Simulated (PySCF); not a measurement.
# C₅H₁₃P: runs on many settings, part 2 of 2

PySCF 2.14.0. Atoms count from 0. Earlier steps stand in the parts before.

## (6) Spin-spin couplings: PBE0/3-21G

What the job is given:

```
{"job": {"kind": "j", "xc": "PBE0", "basis": "3-21G", "scf": {"max_cycle": 66}}, "charge": 0, "multiplicity": 1}
C      2.854470     0.092371     0.270460
C      2.192746    -0.217213    -0.014109
P     -0.000987    -0.068134     0.769282
C     -0.255764     1.718807     0.146828
C     -1.306993    -0.944414    -0.337451
C     -2.767819    -0.734089     0.192470
H      2.817978     1.211711     0.241751
H      3.737461    -0.245208    -0.332569
H      3.008104    -0.225191     1.333972
H      1.365497    -0.195309    -1.363096
H      1.608800    -1.650552    -0.290993
H     -0.246264     1.766999    -0.974523
H      0.558479     2.370019     0.557844
H     -1.234632     2.105184     0.532322
H     -1.214949    -0.575387    -1.398556
H     -1.058211    -2.043029    -0.326627
H     -3.054693     0.348429     0.157818
H     -3.499432    -1.310754    -0.431841
H     -2.852164    -1.085129     1.253318
```

With the program's defaults for keys left out, this is: PBE0/3-21G indirect spin-spin coupling, non-relativistic, gas phase.

Output:

```text
final grid: 137808 points
cycle   1  E = -534.8115727506  dE =  1.684e+00  |g| = 8.303e-01  |ddm| = 4.523e+00
cycle   2  E = -534.5293226011  dE =  2.823e-01  |g| = 1.242e+00  |ddm| = 2.599e+00
cycle   3  E = -534.9254170150  dE = -3.961e-01  |g| = 3.683e-01  |ddm| = 2.329e+00
cycle   4  E = -534.9803453704  dE = -5.493e-02  |g| = 4.949e-02  |ddm| = 9.148e-01
cycle   5  E = -534.9812486484  dE = -9.033e-04  |g| = 1.818e-02  |ddm| = 1.588e-01
cycle   6  E = -534.9813404944  dE = -9.185e-05  |g| = 3.127e-03  |ddm| = 4.360e-02
cycle   7  E = -534.9813437793  dE = -3.285e-06  |g| = 1.180e-03  |ddm| = 7.840e-03
cycle   8  E = -534.9813441924  dE = -4.131e-07  |g| = 2.133e-04  |ddm| = 2.138e-03
cycle   9  E = -534.9813442095  dE = -1.704e-08  |g| = 8.017e-05  |ddm| = 5.503e-04
cycle  10  E = -534.9813442114  dE = -1.961e-09  |g| = 2.214e-05  |ddm| = 1.670e-04
cycle  11  E = -534.9813442117  dE = -2.228e-10  |g| = 4.975e-06  |ddm| = 7.248e-05
converged SCF energy = -534.9813442117

Indirect spin-spin couplings (Hz)
  i      j    bonds     total        FC       PSO       DSO        SD
  0 C    1 C    1    175.465   180.145    -5.312     0.632         -
  0 C    2 P    2    -12.051    -5.331    -0.409    -0.116    -6.195
  0 C    3 C    3     -0.739    -0.740     0.034    -0.032         -
  0 C    4 C    3      2.480     2.581    -0.013    -0.088         -
  0 C    5 C    4      0.248     0.297     0.021    -0.070         -
  0 C    6 H    1     94.003    90.902     1.310     1.791         -
  0 C    7 H    1     98.265    95.175     1.352     1.738         -
  0 C    8 H    1     93.252    90.212     1.273     1.767         -
  0 C    9 H    2      1.710     2.121     0.407    -0.818         -
  0 C   10 H    2     -7.487    -7.062     0.408    -0.833         -
  0 C   11 H    4     -0.568    -0.454     0.064    -0.178         -
  0 C   13 H    4     -2.036    -1.818     0.108    -0.327         -
  0 C   14 H    4     -0.637    -0.466     0.121    -0.292         -
  0 C   15 H    4     -0.399    -0.211     0.109    -0.297         -
  0 C   16 H    5     -0.261    -0.101     0.084    -0.244         -
  0 C   17 H    5      0.310     0.466     0.100    -0.257         -
  0 C   18 H    5     -0.297    -0.139     0.079    -0.237         -
  1 C    2 P    1     84.303    36.273     6.344     0.273    41.412
  1 C    3 C    2      1.810     1.763    -0.012     0.059         -
  1 C    4 C    2     -8.036    -8.004    -0.073     0.041         -
  1 C    5 C    3     10.548    10.652    -0.085    -0.019         -
  1 C    6 H    2   -188.941  -187.215    -0.721    -1.005         -
  1 C    7 H    2   -227.720  -226.068    -0.604    -1.047         -
  1 C    8 H    2   -210.129  -208.402    -0.727    -0.999         -
  1 C    9 H    1    256.368   253.088     2.016     1.264         -
  1 C   10 H    1    255.536   252.234     2.043     1.259         -
  1 C   11 H    3      7.766     7.561    -0.032     0.236         -
  1 C   12 H    3      1.418     1.277    -0.058     0.199         -
  1 C   13 H    3     19.225    19.388     0.031    -0.194         -
  1 C   14 H    3      4.752     4.624    -0.087     0.215         -
  1 C   15 H    3      1.901     1.735    -0.025     0.191         -
  1 C   16 H    4     -0.492    -0.418     0.012    -0.085         -
  1 C   17 H    4      3.278     3.337     0.037    -0.097         -
  2 P    3 C    1    -38.434   -38.757    -3.695     0.172     3.847
  2 P    4 C    1    -37.456   -36.222    -4.588     0.198     3.155
  2 P    5 C    2     -2.470    -1.275    -0.509     0.010    -0.696
  2 P    6 H    3    160.300   159.561     0.067    -0.001     0.674
  2 P    7 H    3    266.795   274.581    -0.177    -0.601    -7.008
  2 P    8 H    3    132.519   133.479    -0.546     0.077    -0.491
  2 P    9 H    2   -125.286  -113.414    -1.105     0.395   -11.162
  2 P   10 H    2   -148.123  -139.391     0.577     0.412    -9.721
  2 P   11 H    2     -4.122    -3.685    -0.765    -0.149     0.477
  2 P   12 H    2      6.974     5.970    -0.840    -0.119     1.963
  2 P   13 H    2    -12.359   -13.153    -0.485    -0.125     1.406
  2 P   14 H    2     -3.926    -3.636    -0.792    -0.090     0.592
  2 P   15 H    2      3.895     4.903    -1.023    -0.051     0.066
  2 P   16 H    3      1.770     1.792    -0.122     0.027     0.072
  2 P   17 H    3     13.197    13.255    -0.017    -0.483     0.442
  2 P   18 H    3      1.330     2.363    -0.234     0.098    -0.897
  3 C    4 C    2      0.011     0.072    -0.078     0.017         -
  3 C    5 C    3      0.201     0.199    -0.002     0.003         -
  3 C    6 H    4     12.486    12.290    -0.048     0.244         -
  3 C    7 H    4     -2.893    -2.736     0.100    -0.258         -
  3 C    8 H    4      9.772     9.853     0.069    -0.150         -
  3 C    9 H    3    -10.137   -10.306    -0.014     0.183         -
  3 C   10 H    3    -13.166   -13.033     0.063    -0.195         -
  3 C   11 H    1    101.968   100.099     1.123     0.746         -
  3 C   12 H    1     98.721    96.746     1.237     0.738         -
  3 C   13 H    1    101.396    99.500     1.168     0.728         -
  3 C   14 H    3      3.415     3.307    -0.046     0.155         -
  3 C   15 H    3      5.333     5.608     0.082    -0.358         -
  3 C   17 H    4     -0.280    -0.158     0.081    -0.202         -
  3 C   18 H    4     -0.178    -0.102     0.044    -0.120         -
  4 C    5 C    1     30.939    30.890    -0.128     0.177         -
  4 C    6 H    4    -14.284   -14.116     0.040    -0.208         -
  4 C    7 H    4    -30.752   -30.604     0.060    -0.209         -
  4 C    8 H    4    -17.194   -17.026     0.040    -0.209         -
  4 C    9 H    3     11.333    11.161    -0.075     0.247         -
  4 C   10 H    3     13.648    13.472    -0.048     0.223         -
  4 C   11 H    3      5.708     5.615    -0.057     0.150         -
  4 C   12 H    3      6.143     6.413     0.072    -0.343         -
  4 C   13 H    3      2.328     2.327    -0.022     0.023         -
  4 C   14 H    1    102.357   100.459     1.010     0.888         -
  4 C   15 H    1    102.893   101.006     1.019     0.867         -
  4 C   16 H    2     -4.500    -4.531     0.125    -0.094         -
  4 C   17 H    2     -2.765    -2.800     0.165    -0.130         -
  4 C   18 H    2     -4.498    -4.537     0.137    -0.097         -
  5 C    6 H    5     19.780    19.910     0.047    -0.177         -
  5 C    7 H    5     40.097    40.226     0.077    -0.206         -
  5 C    8 H    5     24.905    25.027     0.048    -0.169         -
  5 C    9 H    4    -19.828   -19.775     0.064    -0.117         -
  5 C   10 H    4    -20.622   -20.554     0.052    -0.121         -
  5 C   11 H    4     -1.376    -1.361     0.021    -0.036         -
  5 C   12 H    4     -0.502    -0.340     0.084    -0.246         -
  5 C   13 H    4     -2.810    -2.916    -0.053     0.158         -
  5 C   14 H    2     -4.213    -4.225     0.144    -0.131         -
  5 C   15 H    2     -4.657    -4.682     0.156    -0.132         -
  5 C   16 H    1    101.016    99.294     1.055     0.666         -
  5 C   17 H    1    102.365   100.685     1.060     0.620         -
  5 C   18 H    1    102.319   100.655     1.019     0.646         -
  6 H    7 H    2   -575.461  -574.602     1.251    -2.110         -
  6 H    8 H    2   -535.024  -534.262     1.226    -1.988         -
  6 H    9 H    3    593.513   594.038     0.048    -0.573         -
  6 H   10 H    3    924.160   925.830     1.094    -2.765         -
  6 H   11 H    5     14.571    14.322    -0.323     0.572         -
  6 H   12 H    5      3.681     2.306    -0.950     2.325         -
  6 H   13 H    5     45.273    45.706     0.159    -0.592         -
  6 H   14 H    5      8.303     8.685     0.077    -0.459         -
  6 H   15 H    5      2.129     2.813     0.284    -0.967         -
  6 H   16 H    6     -0.624    -0.260     0.113    -0.477         -
  6 H   17 H    6      6.380     6.871     0.250    -0.741         -
  6 H   18 H    6     -0.189     0.306     0.183    -0.678         -
  7 H    8 H    2   -652.738  -651.839     1.281    -2.179         -
  7 H    9 H    3    638.613   639.225     0.090    -0.702         -
  7 H   10 H    3    666.200   666.791     0.073    -0.664         -
  7 H   11 H    5     26.594    27.026     0.278    -0.710         -
  7 H   12 H    5      4.677     5.098     0.399    -0.820         -
  7 H   13 H    5     69.004    69.806     0.486    -1.288         -
  7 H   14 H    5     15.015    15.404     0.191    -0.581         -
  7 H   15 H    5      5.921     6.323     0.189    -0.592         -
  7 H   16 H    6     -1.768    -1.264     0.286    -0.789         -
  7 H   17 H    6     13.102    13.543     0.266    -0.707         -
  8 H    9 H    3    948.165   949.794     1.095    -2.724         -
  8 H   10 H    3    627.886   628.454     0.118    -0.687         -
  8 H   11 H    5     16.454    17.142     0.384    -1.073         -
  8 H   12 H    5      2.982     2.967     0.003     0.013         -
  8 H   13 H    5     41.259    41.950     0.284    -0.975         -
  8 H   14 H    5      8.578     9.255     0.282    -0.959         -
  8 H   15 H    5      3.977     4.379     0.067    -0.469         -
  8 H   16 H    6     -1.258    -0.764     0.185    -0.678         -
  8 H   17 H    6      7.894     8.376     0.238    -0.720         -
  8 H   18 H    6      0.690     1.022     0.060    -0.393         -
  9 H   10 H    2   -601.644  -602.606    -0.803     1.765         -
  9 H   11 H    4    -14.130   -15.169    -0.647     1.687         -
  9 H   12 H    4     -2.602    -2.539    -0.040    -0.023         -
  9 H   13 H    4    -40.334   -39.681     0.303    -0.956         -
  9 H   14 H    4     -7.264    -8.394    -0.652     1.782         -
  9 H   15 H    4     -2.939    -3.202    -0.190     0.453         -
  9 H   16 H    5      0.249     0.505     0.121    -0.377         -
  9 H   17 H    5     -6.940    -6.675     0.207    -0.472         -
  9 H   18 H    5     -1.385    -0.892     0.260    -0.753         -
 10 H   11 H    4    -15.212   -15.026     0.124    -0.311         -
 10 H   12 H    4     -3.296    -2.735     0.350    -0.911         -
 10 H   13 H    4    -47.961   -47.097     0.377    -1.241         -
 10 H   14 H    4     -8.540    -8.834    -0.199     0.493         -
 10 H   15 H    4     -2.168    -3.165    -0.566     1.563         -
 10 H   16 H    5     -0.193     0.296     0.261    -0.750         -
 10 H   17 H    5     -7.492    -7.222     0.201    -0.471         -
 10 H   18 H    5     -0.735    -0.467     0.104    -0.372         -
 11 H   12 H    2    -12.416   -11.376     0.894    -1.933         -
 11 H   13 H    2    -14.566   -13.512     0.903    -1.957         -
 11 H   14 H    4      0.408    -0.774    -0.677     1.859         -
 11 H   15 H    4     -1.290    -0.664     0.340    -0.966         -
 11 H   16 H    5      0.369     0.086    -0.222     0.504         -
 11 H   17 H    5     -0.476    -0.142     0.224    -0.558         -
 11 H   18 H    5     -0.585     0.014     0.326    -0.925         -
 12 H   13 H    2    -14.624   -13.643     0.905    -1.886         -
 12 H   14 H    4     -1.135    -0.431     0.313    -1.017         -
 12 H   16 H    5     -0.439    -0.014     0.203    -0.628         -
 12 H   17 H    5     -0.785    -0.047     0.416    -1.154         -
 12 H   18 H    5     -0.585     0.061     0.274    -0.920         -
 13 H   14 H    4     -1.442    -1.338    -0.011    -0.094         -
 13 H   15 H    4     -1.916    -0.979     0.442    -1.380         -
 13 H   16 H    5      1.467     0.098    -0.783     2.152         -
 13 H   17 H    5     -1.172    -0.843     0.257    -0.587         -
 14 H   15 H    2    -12.903   -12.191     0.863    -1.574         -
 14 H   16 H    3      2.761     2.921     0.059    -0.219         -
 14 H   17 H    3      1.994     2.253     0.104    -0.362         -
 14 H   18 H    3      9.183    10.630     0.934    -2.381         -
 15 H   16 H    3      9.549    11.005     0.931    -2.387         -
 15 H   17 H    3      3.268     3.475     0.088    -0.295         -
 15 H   18 H    3      2.218     2.415     0.121    -0.317         -
 16 H   17 H    2    -13.556   -12.363     0.969    -2.162         -
 16 H   18 H    2    -13.496   -12.381     0.937    -2.052         -
 17 H   18 H    2    -13.775   -12.542     0.991    -2.224         -
```

Run time: 19 s. Hardware: 1 thread of Arm Neoverse V1, shared host; peak memory 0.51 GiB.

It converged, yet the result is unsound: one atom of the first bond was moved so that the bond is 0.5 times as long; all coordinates were scaled by 1.03; the reference is near a triplet instability, so Fermi-contact and spin-dipole terms are unreliable. Its HOMO lies at -4.68 eV, against -6.56 eV in step 2 (PBE0/pcSseg-1), a different level, so the two don't compare directly.

## (7) Side by side: electronic excitations

Excitations and ground-state properties, with basis size and wall time:

```
                                 run  lowest singlet (eV)  brightest (eV)      f  gap (eV)  α (Å³)  μ (D)  functions  time
LC-wPBE/cc-pVDZ in dimethylsulfoxide                 7.26            7.26  0.231     12.94   15.51   1.85        153  23 s
                        LDA/def2-SVP                 6.00            6.34  0.122      5.74   11.96   1.17        153  15 s
```

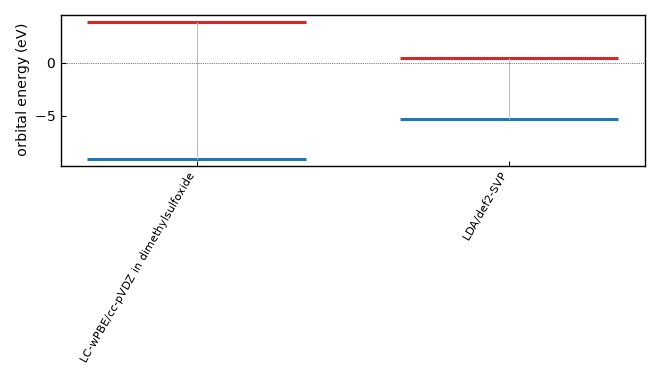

HOMO (blue) and LUMO (red) run by run.

## (8) Summary of results

This closing draws on all 2 parts.

| quantity | value |
| --- | --- |
| 13C shifts against TMS (PBE0/pcSseg-1, acetone, means over atoms taken as alike) | 31.7, 14.6, 13.1 ppm |
| 1H shifts against TMS (PBE0/pcSseg-1, acetone, means over atoms taken as alike) | 1.43, 1.12, 1.08 ppm |
| 31P shifts against PH3 (PBE0/pcSseg-1, acetone) | 241.4 ppm |
| lowest singlet (LC-wPBE/cc-pVDZ) | 7.26 eV (171 nm), f = 0.231 |
| range of the lowest singlet | 6.00 to 7.26 eV |
| property runs in this session | 5, of which 1 failed and 1 gave unsound results |

What this shows: Single values in the summary come from the first sound run of each kind (PBE0/pcSseg-1; LC-wPBE/cc-pVDZ), which need not be the best level. At PBE0/pcSseg-1: The largest span, 97 ppm, is at P2, where the paramagnetic term is -597 ppm. The lowest singlet, at 7.26 eV, is HOMO→LUMO 0.87 and is bright. The basis of LC-wPBE/cc-pVDZ has no diffuse functions, so Rydberg states are missing and the high states are unreliable. The lowest singlet runs from 6.00 eV (LDA/def2-SVP) to 7.26 eV (LC-wPBE/cc-pVDZ in dimethylsulfoxide), while the orbital gap spans 5.74 to 12.94 eV. The lowest state need not be the same one in every run. The runs solved for a few states only, so the brightest column depends on that window.
